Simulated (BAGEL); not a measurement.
# RI-MP2/6-31G(d) (density fitting with qzvpp-jkfit, spherical functions) run of AlSiNH6O (SMILES O[SiH2][NH][AlH2])

Aim: the energy change on altering one bond length of AlSiNH6O at RI-MP2/6-31G* (density fitting with qzvpp-jkfit, spherical functions), from 2 runs. 

The results are computed with BAGEL 1.2.2.

2 further runs of the same task are left out: 2 set aside as unsound or not needed.

### 1 Starting point

AlSiNH6O: 10 atoms, total charge 0, spin state singlet. As SMILES, `O[SiH2][NH][AlH2]`. The shape is that of a PBE0-D4/def2-TZVP optimisation. This is one conformer, not always the lowest.

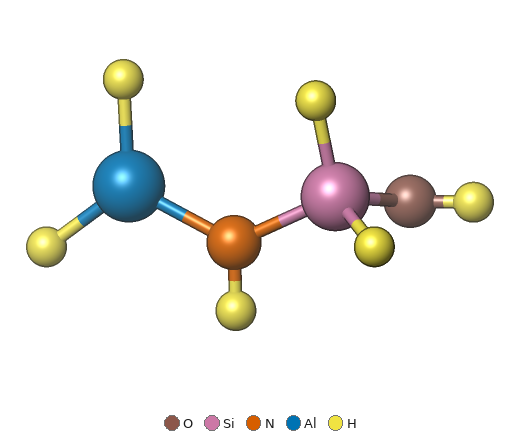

The structure, seen from a chosen angle (oxygen brown, silicon pink, nitrogen orange, aluminium blue, hydrogen yellow).

### 2 A single-point energy at RI-MP2/6-31G(d) (density fitting with qzvpp-jkfit, spherical functions)

The input, input.json:

```json
{ "bagel": [

{
  "title": "molecule",
  "basis": "6-31gs.json",
  "df_basis": "qzvpp-jkfit",
  "angstrom": "true",
  "geometry": [
    { "atom": "O", "xyz": [   -1.817400,   -0.693800,   -1.056500 ] },
    { "atom": "Si", "xyz": [   -0.576600,    0.373900,   -0.851600 ] },
    { "atom": "N", "xyz": [    0.693300,   -0.382300,    0.009600 ] },
    { "atom": "Al", "xyz": [    1.233300,   -0.094800,    1.686300 ] },
    { "atom": "H", "xyz": [   -2.399800,   -0.547900,   -1.803100 ] },
    { "atom": "H", "xyz": [   -1.000200,    1.543800,   -0.039500 ] },
    { "atom": "H", "xyz": [   -0.142800,    0.831300,   -2.203200 ] },
    { "atom": "H", "xyz": [    1.159400,   -1.127800,   -0.493000 ] },
    { "atom": "H", "xyz": [    0.508400,    1.030600,    2.525200 ] },
    { "atom": "H", "xyz": [    2.425400,   -0.984200,    2.228700 ] }
  ]
},
{ "title": "hf" },
{ "title": "mp2", "ncore": 12 }

]}
```

The basis set 6-31G* is read from a file made from the Basis Set Exchange's data (not shown).

Launch:

```
$ BAGEL_NUM_THREADS=1 BAGEL input.json > input.out
```

The program printed:

```text
* using 1 threads per process

  ===============================================================
  ===============================================================

  *** Geometry ***

  { "atom" : "O", "xyz" : [     -3.434388,     -1.311092,     -1.996496 ] },
  { "atom" : "Si", "xyz" : [     -1.089616,      0.706569,     -1.609291 ] },
  { "atom" : "N", "xyz" : [      1.310147,     -0.722442,      0.018141 ] },
  { "atom" : "Al", "xyz" : [      2.330599,     -0.179146,      3.186645 ] },
  { "atom" : "H", "xyz" : [     -4.534965,     -1.035381,     -3.407365 ] },
  { "atom" : "H", "xyz" : [     -1.890104,      2.917359,     -0.074644 ] },
  { "atom" : "H", "xyz" : [     -0.269853,      1.570929,     -4.163445 ] },
  { "atom" : "H", "xyz" : [      2.190948,     -2.131233,     -0.931635 ] },
  { "atom" : "H", "xyz" : [      0.960737,      1.947552,      4.771936 ] },
  { "atom" : "H", "xyz" : [      4.583342,     -1.859868,      4.211633 ] },

  Number of auxiliary basis functions:      518

  Since a DF basis is specified, we compute 2- and 3-index integrals:
    o Being stored without compression. Storage requirement is 0.024 GB

  Number of basis functions:       76
  Number of electrons      :       48

    * METHOD: MOLECULE                             0.23

  *** RHF ***

  === Nuclear Repulsion ===
   207.7628664182

      * DIIS with orbital gradients will be used.

  === RHF iteration (6-31gs.json) ===
      0       -663.39660760          0.02648684           0.06
      1       -663.58572077          0.01742704           0.05
      2       -663.70828229          0.00148235           0.05
      3       -663.70984187          0.00023973           0.05
      4       -663.70987429          0.00008514           0.05
      5       -663.70987831          0.00002639           0.05
      6       -663.70987872          0.00000685           0.05
      7       -663.70987877          0.00000165           0.05
      8       -663.70987877          0.00000043           0.05
      9       -663.70987877          0.00000012           0.05
     10       -663.70987877          0.00000004           0.05
     11       -663.70987877          0.00000001           0.05
     12       -663.70987877          0.00000000           0.05
    * SCF iteration converged.

    * Permanent dipole moment:
           (   -0.060837,    -0.005286,     0.562694) a.u.

    * METHOD: HF                                   0.84

  *** RHF ***

  === Nuclear Repulsion ===
   207.7628664182

      * DIIS with orbital gradients will be used.

  === RHF iteration (6-31gs.json) ===
      0       -663.70987877          0.00000000           0.05
    * SCF iteration converged.

    * Permanent dipole moment:
           (   -0.060837,    -0.005286,     0.562694) a.u.

  === DF-MP2 calculation ===

    * freezing 12 orbitals
    * 3-index integral transformation done
    * assembly done

      MP2 correlation energy:   -0.4708424290      0.02

      MP2 total energy:       -664.1807212025

    * METHOD: MP2                                  0.15

  ===============================================================
```

Wall time 1.4 s (1 thread of Arm Neoverse V2, shared host); peak memory 0.12 GiB.

### 3 The distorted shape at the same level

The input, calc.json:

```json
{ "bagel" : [

{
  "title" : "molecule",
  "basis" : "6-31gs.json",
  "df_basis" : "qzvpp-jkfit",
  "angstrom" : true,
  "geometry" : [
    { "atom" : "O", "xyz" : [   -1.957252,   -0.470114,   -0.905696 ] },
    { "atom" : "Si", "xyz" : [   -0.716452,    0.597586,   -0.700796 ] },
    { "atom" : "N", "xyz" : [    0.553448,   -0.158614,    0.160404 ] },
    { "atom" : "Al", "xyz" : [    1.093448,    0.128886,    1.837104 ] },
    { "atom" : "H", "xyz" : [   -2.539652,   -0.324214,   -1.652296 ] },
    { "atom" : "H", "xyz" : [   -1.140052,    1.767486,    0.111304 ] },
    { "atom" : "H", "xyz" : [   -0.282652,    1.054986,   -2.052396 ] },
    { "atom" : "H", "xyz" : [    1.159400,   -1.127800,   -0.493000 ] },
    { "atom" : "H", "xyz" : [    0.368548,    1.254286,    2.676004 ] },
    { "atom" : "H", "xyz" : [    2.285548,   -0.760514,    2.379504 ] }
  ]
},
{
  "title" : "hf"
},
{
  "title" : "mp2",
  "ncore" : 12
}

]}
```

The basis set 6-31G* is read from a file made from the Basis Set Exchange's data (not shown).

Launch:

```
$ BAGEL_NUM_THREADS=1 BAGEL calc.json > calc.out
```

The program printed:

```text
* using 1 threads per process

  ===============================================================
  ===============================================================

  *** Geometry ***

  { "atom" : "O", "xyz" : [     -3.698670,     -0.888387,     -1.711517 ] },
  { "atom" : "Si", "xyz" : [     -1.353898,      1.129274,     -1.324313 ] },
  { "atom" : "N", "xyz" : [      1.045865,     -0.299737,      0.303120 ] },
  { "atom" : "Al", "xyz" : [      2.066317,      0.243559,      3.471623 ] },
  { "atom" : "H", "xyz" : [     -4.799247,     -0.612676,     -3.122387 ] },
  { "atom" : "H", "xyz" : [     -2.154386,      3.340064,      0.210334 ] },
  { "atom" : "H", "xyz" : [     -0.534135,      1.993635,     -3.878466 ] },
  { "atom" : "H", "xyz" : [      2.190948,     -2.131233,     -0.931635 ] },
  { "atom" : "H", "xyz" : [      0.696455,      2.370257,      5.056915 ] },
  { "atom" : "H", "xyz" : [      4.319060,     -1.437163,      4.496611 ] },

  Number of auxiliary basis functions:      518

  Since a DF basis is specified, we compute 2- and 3-index integrals:
    o Being stored without compression. Storage requirement is 0.024 GB

  Number of basis functions:       76
  Number of electrons      :       48

    * METHOD: MOLECULE                             0.24

  *** RHF ***

  === Nuclear Repulsion ===
   206.2691796170

      * DIIS with orbital gradients will be used.

  === RHF iteration (6-31gs.json) ===
      0       -663.34181694          0.02698056           0.06
      1       -663.51846939          0.01866004           0.06
      2       -663.65909502          0.00170956           0.06
      3       -663.66092468          0.00059939           0.06
      4       -663.66109196          0.00014345           0.06
      5       -663.66110543          0.00003273           0.06
      6       -663.66110653          0.00001051           0.06
      7       -663.66110666          0.00000212           0.06
      8       -663.66110667          0.00000056           0.05
      9       -663.66110667          0.00000017           0.06
     10       -663.66110667          0.00000006           0.06
     11       -663.66110667          0.00000003           0.06
     12       -663.66110667          0.00000001           0.06
    * SCF iteration converged.

    * Permanent dipole moment:
           (   -0.069333,     0.011293,     0.578764) a.u.

    * METHOD: HF                                   0.89

  *** RHF ***

  === Nuclear Repulsion ===
   206.2691796170

      * DIIS with orbital gradients will be used.

  === RHF iteration (6-31gs.json) ===
      0       -663.66110667          0.00000000           0.05
    * SCF iteration converged.

    * Permanent dipole moment:
           (   -0.069333,     0.011293,     0.578764) a.u.

  === DF-MP2 calculation ===

    * freezing 12 orbitals
    * 3-index integral transformation done
    * assembly done

      MP2 correlation energy:   -0.4792292370      0.03

      MP2 total energy:       -664.1403359028

    * METHOD: MP2                                  0.15

  ===============================================================
```

It took 1.4 s on 1 thread of Arm Neoverse V2, shared host; peak memory 0.12 GiB.

### 4 Outcome

At RI-MP2/6-31G* (density fitting with qzvpp-jkfit, spherical functions), 12 core orbitals frozen:

| quantity | value |
| --- | --- |
| first shape: total energy | -664.18072 Eh |
| first shape: correlation energy (12 core orbitals frozen) | -470.8 mEh |
| distorted shape: total energy | -664.14034 Eh |
| distorted shape: correlation energy (12 core orbitals frozen) | -479.2 mEh |
| energy change with the N3–H8 bond stretched from 1.013 to 1.317 Å | 1.099 eV |

**Reading.** With the N3–H8 bond stretched from 1.013 to 1.317 Å the energy rises by 1.10 eV (25 kcal/mol). The first shape isn't relaxed at this level, so the change isn't measured from a minimum.
